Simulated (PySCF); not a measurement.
C$_{4}$H$_{6}$FO$_{2}$Si (doublet)

```
atom    x (Å)    y (Å)    z (Å)
   C   2.3751  -0.7789  -0.6373
   C   1.1197  -0.3775  -0.7803
   F   0.3172  -0.9500  -1.7029
   C   0.4879   0.6987   0.0323
   O   1.1110   1.2206   0.9515
   C  -0.8350   1.0917  -0.3440
  Si  -1.9512  -0.3954   1.1529
   O  -3.2051   0.2830   0.6310
   H   2.9906  -0.3059   0.1058
   H   2.7936  -1.5652  -1.2399
   H  -1.2063   2.0207   0.0519
   H  -1.2535   0.7649  -1.2792
   H  -1.4391  -1.6501   0.6093
   H  -1.3055  -0.0572   2.4118
```

Geometry: GFN2-xTB.

Level of theory: PySCF, UKS B3LYP, pcH-1 on C F H O Si, non-relativistic, mean-field spin-orbit, GIAO.

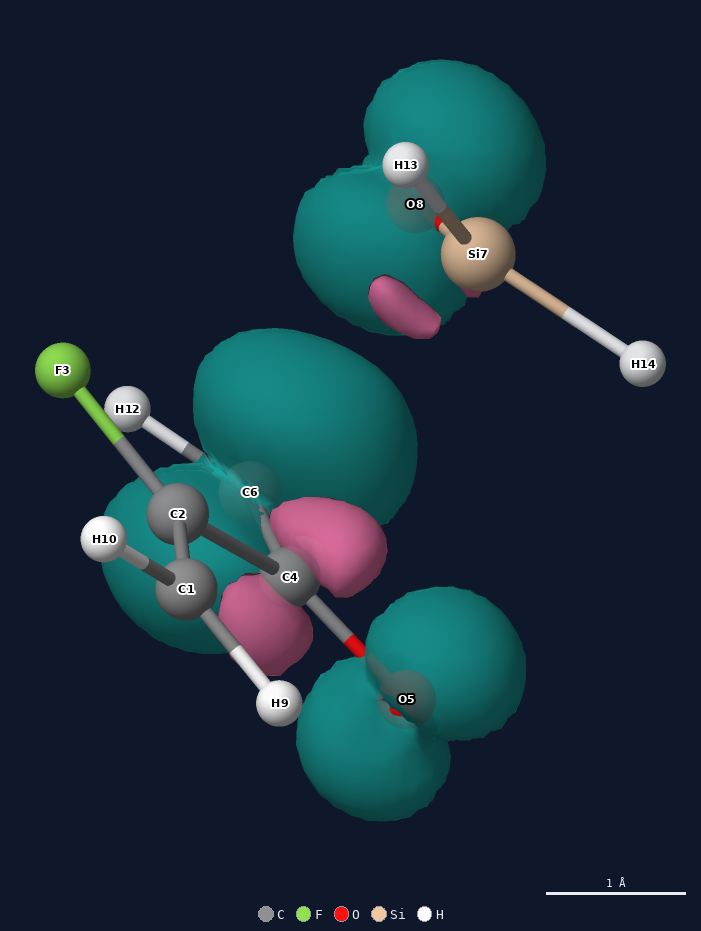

Figure 1. Isosurfaces of the spin density (α minus β) at +0.03 (teal) and −0.03 e/Å³ (pink), seen at an oblique angle.

Q: Describe the spin distribution.

A: The unpaired spin (1 electron) lies mostly on O8 (about 0.4), C6 (about 0.4) and O5 (about 0.2), in electrons by Hirshfeld's partition.

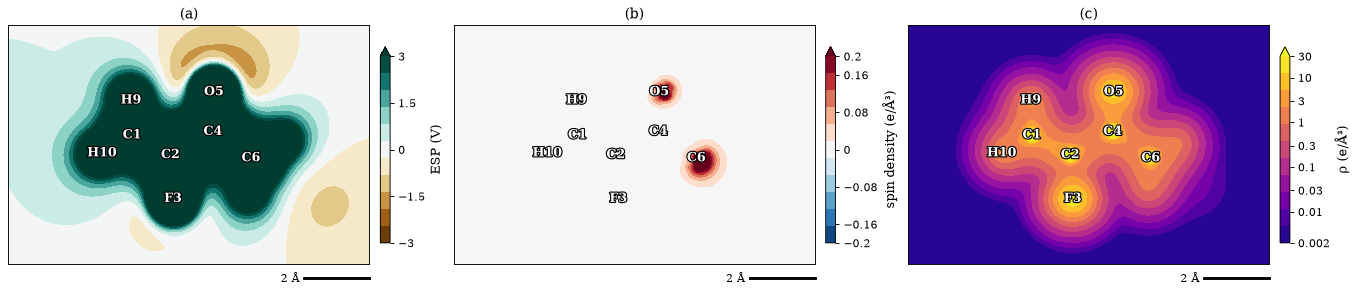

Figure 2. (a) molecular electrostatic potential; (b) spin density (α minus β); (c) total electron density on the plane of atoms C2, C1 and H9.

Q: Describe what can be read from this map.

A: Atoms in the plane: C, F, O and H. C–O (1.23 Å): ρ at the midpoint is about 3.1 e/Å³. C–C (1.33 Å): the density is about 2.4 e/Å³ at the midpoint. C–F (1.35 Å): the density is about 2.2 e/Å³ at the midpoint, with its minimum of 1.7 e/Å³ about 0.5 Å from C. C–H (1.07 Å): ρ at the midpoint is about 2.1 e/Å³. C–C (1.43 Å): ρ at the midpoint is about 2 e/Å³.

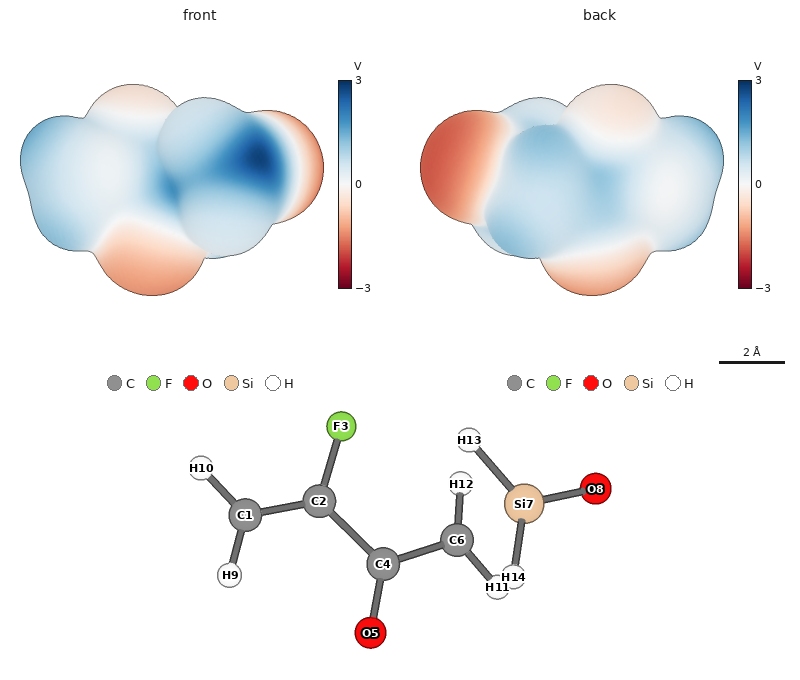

Figure 3. The molecular electrostatic potential painted on the density surface at 0.002 e/bohr³, seen from the front and from behind; the colour scale runs from red (negative) to blue (positive). The bare structure is drawn below in the same view.

Q: Which sites attract a positive test charge, and which a negative one?

A: A positive charge is drawn to the negative regions and a negative charge to the positive ones. The most negative region (about −1.8 V) lies over O8, the most positive (about +2.6 V) over Si7. O8 is a likely acceptor of a hydrogen bond.

Cost: the PySCF run behind this (14 atoms in its input) took 1.8 min on one thread of Arm Neoverse V2, with a peak memory of 1 GiB. The host was shared, so the time is rough.
